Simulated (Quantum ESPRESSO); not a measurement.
# Band structure of PbI₂

A single layer of PbI₂ with a hexagonal cell, 3.7 Å from its lowest to its highest nuclei, with a = 4.672 Å in the plane. The bands below were taken from a PBE calculation by Quantum ESPRESSO (a plane-wave cutoff of 1034 eV). Dots are the computed points. Zero is the top of the valence band.

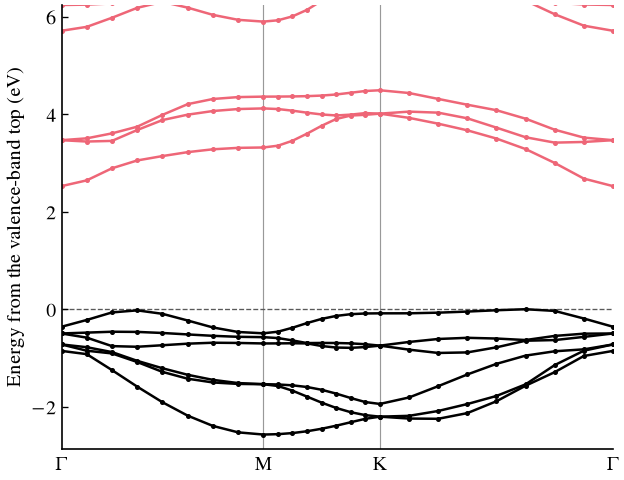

On the lines shown, the highest filled state is between Γ and K (about 37 % of the way from Γ), the lowest empty one at Γ. That makes an indirect gap of 2.53 eV. Vertical transitions start at 2.86 eV, between Γ and M (about 13 % of the way from Γ). The uppermost set of filled bands, six in number, spans 2.6 eV on these lines. Gaps from PBE tend to fall short of measured ones, often by a third or more. Spin–orbit coupling is left out.

| point | highest filled (eV) | lowest empty (eV) | difference (eV) |
| --- | --- | --- | --- |
| Γ | −0.36 | 2.53 | 2.89 |
| M | −0.49 | 3.32 | 3.81 |
| K | −0.08 | 4.01 | 4.10 |

Wall times in the study that this comes from, which may hold more runs than are used here (Quantum ESPRESSO's pw.x, PBE, PbI2, 3 atoms, cutoff 76 Ry), all on 8 MPI ranks of Arm Neoverse V1, shared host:

| run | k-mesh | wall time |
| --- | --- | --- |
| SCF | 9×9×1 | 93 s |
| bands at fixed density | – | 34 s |

Each time is that of one step. Some steps read the files of earlier runs, which need not all be listed here.

[This study's Quantum ESPRESSO runs used version 7.5.]
